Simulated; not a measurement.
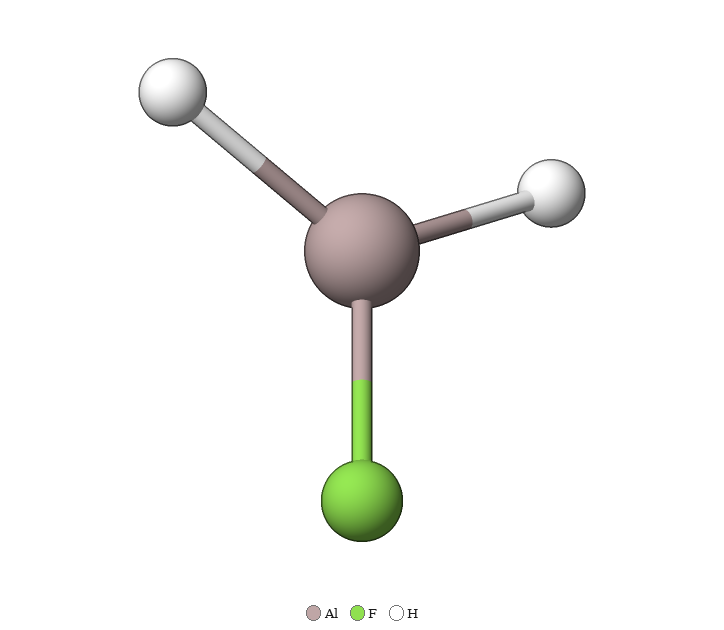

Harmonic vibrations computed with RKS PBE0-D4/def2-TZVP at a stationary point of the same level.

Is this a minimum or a saddle point?

Answer. A minimum: no imaginary frequency, and the lowest mode lies at 550 cm⁻¹.

How many vibrational modes are there, and where do they lie?

Answer. 6 modes: 550, 624, 765, 846, 1962, 1975 cm⁻¹.

The PBE0-D4/def2-TZVP vibrational analysis behind this (4 atoms in its input) took 6.5 s of wall time on 2 threads (processor not recorded). The program was a development build.
